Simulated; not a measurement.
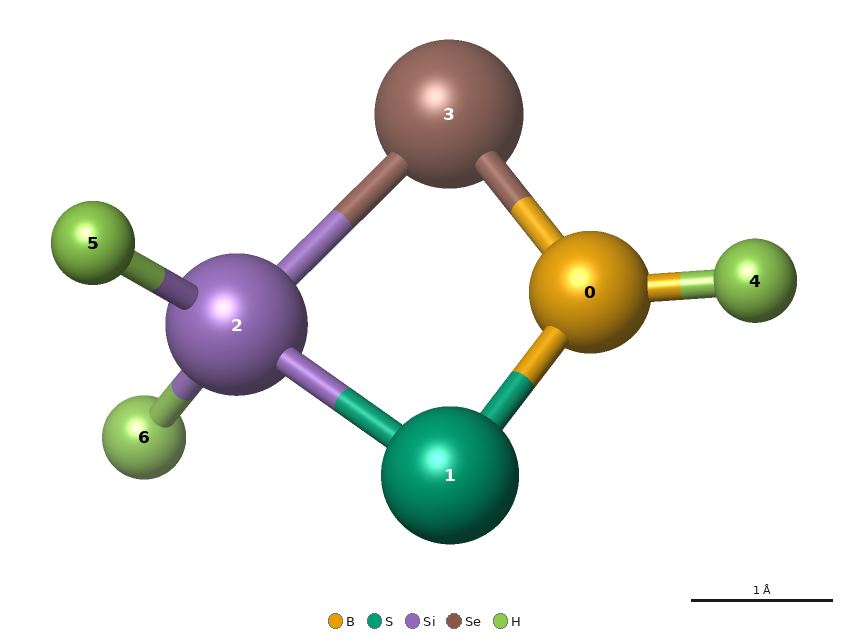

Starting geometry of the run. Atoms are numbered from 0, in the order of the input.

Input:

```yaml
crystal:
  periodic: [false, false, false]
  atoms:
    - {symbol: B, position_ang: [-1.278196, 0.496008, -0.470110]}
    - {symbol: S, position_ang: [0.314905, 1.191563, -0.959084]}
    - {symbol: Si, position_ang: [0.982954, -0.378541, 0.333121]}
    - {symbol: Se, position_ang: [-1.156323, -1.021650, 0.755851]}
    - {symbol: H, position_ang: [-2.316232, 0.925243, -0.861254]}
    - {symbol: H, position_ang: [1.715418, 0.119303, 1.522448]}
    - {symbol: H, position_ang: [1.798775, -1.400027, -0.366773]}
basis:
  gaussian: {orbitals: def2-SVP}
hamiltonian: {xc: {name: PBE}}
md: {timestep: 2 fs, n_steps: 30, ensemble: nvt_nose_hoover, temperature: 1500, initial_velocities: maxwell_boltzmann, seed: 104}
```

Command:

```sh
dft run in.yaml --threads 2 --pin off --events-out ev --progress --plain --max-ram 4352MiB
```

What the program printed (its end):

```
mean field -84755.65310255 eV, -3114.7128020736 hartree, gradient 2.0e-5 eV, S^2 0.000000; 1 other end points of the search recorded, 0 dependent functions left out
the calculation of the forces begins
reference -84755.65313336 eV, -3114.7128032061 hartree; 36, 36 occupied and 61, 61 virtual orbitals, 1075 factors
md step    30: t =    60.00 fs  T =  1074.6 K  F+E_penalty+E_count = -84755.65310255 eV  E_kin = 0.694486 eV  conserved = -84755.03912472 eV  (28 SCF iters)
Total energy: -84755.65313336 eV, -3114.7128032061 hartree
Atom 0 at    -1.119598     0.699354    -0.223953 Å, force    -3.258383    -0.313640     0.131376 eV/Å
Atom 1 at     0.326871     1.151798    -1.066948 Å, force     1.592887     0.831600    -0.630287 eV/Å
Atom 2 at     0.922573    -0.326117     0.368288 Å, force     1.755881    -0.504527     0.888566 eV/Å
Atom 3 at    -1.163498    -1.060649     0.741208 Å, force    -0.361804     0.332140     0.019973 eV/Å
Atom 4 at    -2.200292     1.334364    -0.378494 Å, force     0.861197    -0.441443     0.277778 eV/Å
Atom 5 at     1.503210     0.234589     1.663743 Å, force    -0.288403     0.208552    -0.351854 eV/Å
Atom 6 at     2.058063    -1.245706    -0.032575 Å, force    -0.301374    -0.112682    -0.335553 eV/Å
Dipole moment:     0.156483    -0.058763     0.019792 e Å
```

The calculation finished and met its thresholds.

The run behind this (7 atoms in its input) took 51 s (wall time) on 2 threads of Arm Neoverse V1. The host was shared, and the program was a development build.
